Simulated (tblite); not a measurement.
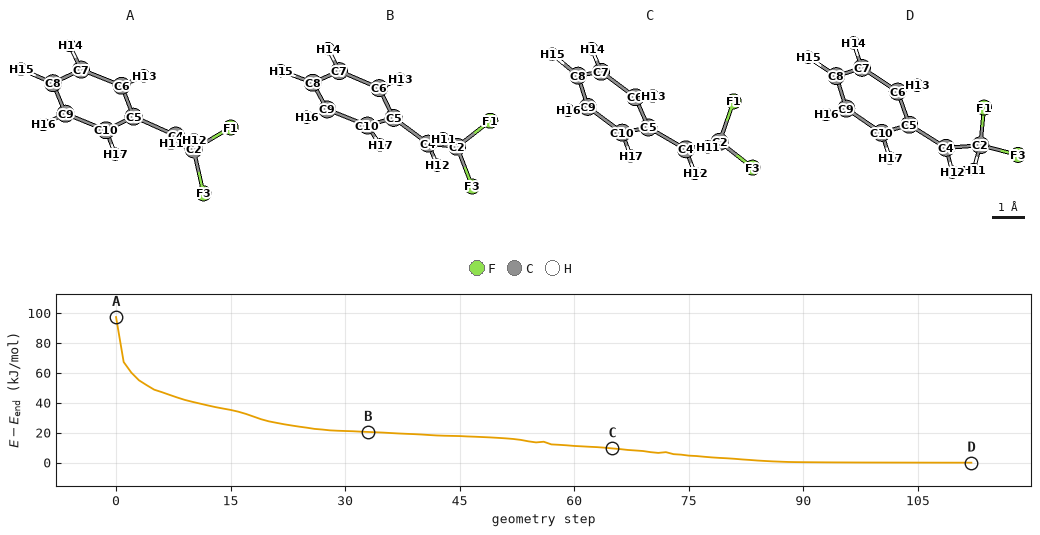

Frames of a relaxation of C$_{8}$H$_{7}$F$_{2}$ (charge +1), marked on the history of the run. A ball-and-stick model, seen from a free direction.

Theory: tblite, GFN2-xTB geometry optimisation, gas phase. 

> Describe the path.

The atom that moves furthest after the best rigid fit is F3 (1.73 Å). Largest moves by element: F 1.73 Å, H 1.29 Å, C 0.54 Å. Near-neighbour distances that change, for instance: C4–C5 1.461 → 1.372 Å, C2–F3 1.421 → 1.340 Å, C5–C10 1.380 → 1.441 Å, F1–C2 1.386 → 1.342 Å. Bond angles that change, for instance: C2–C4–C5 118.3° → 129.1°, C2–C4–H12 121.0° → 111.9°, F1–C2–C4 110.4° → 115.0°. Among other motions, torsion angles change about C2–C4 by about 95°, C4–C5 by about 45°. The energy falls by 97.4 kJ/mol in 112 geometry steps. Cost: 2 s on 1 thread of Intel(R) Xeon(R) Processor @ 2.70GHz, on a shared host. From step 0 to 33: H12 moves most (1.00 Å), energy −76.9 kJ/mol. From step 33 to 65: F3 moves most (0.93 Å), energy −11.0 kJ/mol. From step 65 to 112: F1 moves most (0.80 Å), energy −9.53 kJ/mol.

```csv
step,"E − E(0), kJ/mol"
0,0.00
1,-30.09
2,-37.16
3,-42.30
4,-45.54
5,-48.59
6,-50.24
7,-52.04
8,-53.80
9,-55.42
10,-56.72
15,-62.13
21,-70.76
26,-74.83
31,-76.39
37,-77.88
42,-79.22
48,-80.29
53,-82.18
58,-85.46
64,-87.41
69,-89.62
74,-92.05
80,-94.49
85,-96.29
91,-97.13
96,-97.28
101,-97.34
107,-97.40
112,-97.42
```
